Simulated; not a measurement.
**CH6BNO2: vertical spin-state energies, by script**

Which spin state of CH6BNO2 lies lowest at this geometry? A script is to give vertical spin-state energies; the system is CH6BNO2.

Computed with an electronic-structure code, driven from Python. Level of theory: PBE+D4/6-31G*.

## (1) The structure

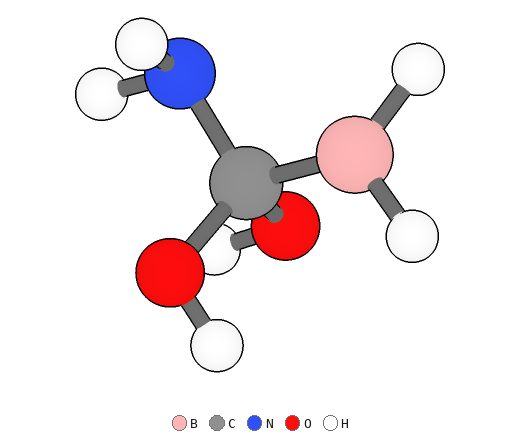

The structure that the script starts from, seen from a chosen angle (boron pink, carbon grey, nitrogen blue, oxygen red, hydrogen white).

The script holds or builds the structure itself.

## (2) Script

The input, ch6bno2.py:

```python
import logging
import sys
import warnings

import dft

logging.basicConfig(stream=sys.stdout, format="%(levelname)s %(message)s")
log = logging.getLogger("ch6bno2")
log.setLevel(logging.INFO)

BASIS = "6-31G*"
XC = "pbe"
DISPERSION = "d4"

warnings.simplefilter("ignore", dft.DeckWarning)

geometry = (
    dft.Crystal.molecule()
    .atom("B", (-0.7499, 1.2133, 0.2032))
    .atom("C", (0.0205, -0.0891, -0.0806))
    .atom("N", (0.1085, -0.8326, 1.1598))
    .atom("O", (1.383, 0.2425, -0.566))
    .atom("O", (-0.6816, -0.8596, -1.0407))
    .atom("H", (-1.792, 1.2041, 0.8262))
    .atom("H", (-0.7492, 2.1072, -0.6286))
    .atom("H", (0.6955, -1.7072, 0.977))
    .atom("H", (0.741, -0.2721, 1.8825))
    .atom("H", (1.2088, 0.5625, -1.4709))
    .atom("H", (-0.1194, -1.626, -1.2414))
)

setup = (
    geometry.calculation()
    .basis(gaussian=BASIS)
    .functional(XC, dispersion=DISPERSION)
)
found = {}
for unpaired in [0, 2, 4]:
    rep = setup.spin("collinear", total=unpaired).run().report
    s = unpaired / 2
    found[unpaired] = rep["free_energy_ev"]
    log.info(f"2S+1 = {unpaired + 1}: E = {found[unpaired]:.5f} eV, <S^2> = {abs(rep['mean_field']['state']['spin_squared']):.3f} (pure state {s * (s + 1):.2f})")
lowest = min(found, key=found.get)
for unpaired, e in found.items():
    log.info(f"multiplicity {unpaired + 1}: {(e - found[lowest]):.3f} eV above the lowest")
```

## (3) Running it

Launch:

```bash
$ python ch6bno2.py
```

Standard output:

```text
INFO 2S+1 = 1: E = -7384.33251 eV, <S^2> = 0.000 (pure state 0.00)
INFO 2S+1 = 3: E = -7380.81731 eV, <S^2> = 2.003 (pure state 2.00)
INFO 2S+1 = 5: E = -7374.07338 eV, <S^2> = 6.005 (pure state 6.00)
INFO multiplicity 1: 0.000 eV above the lowest
INFO multiplicity 3: 3.515 eV above the lowest
INFO multiplicity 5: 10.259 eV above the lowest
```

Wall time 44 s (1 thread of Arm Neoverse V2, shared host); peak memory 0.27 GiB.

## (4) Run by run

The 3 runs, in the order started:

| run | 2S+1 | energy from run 1 (eV) | <S²> | SCF cycles | CPU time (s) |
| --- | --- | --- | --- | --- | --- |
| 1 | 1 | 0.0000 | 0.00 | 19 | 4.2 |
| 2 | 3 | 3.5152 | 2.00 | 91 | 23 |
| 3 | 5 | 10.2591 | 6.00 | 110 | 16 |

## (5) Summary of results

| quantity | value |
| --- | --- |
| runs compared | 3 |
| lowest | run 1 (2S+1 = 1) |
| next above it by | 3.515 eV |

In order: multiplicity 1 (+0.00 eV), multiplicity 3 (+3.52 eV) and multiplicity 5 (+10.26 eV), all at the one geometry. The geometry is a force-field or estimated start, not a minimum of this method, and the basis set is short of its limit. All parts are taken at fixed geometry, without zero-point energy.
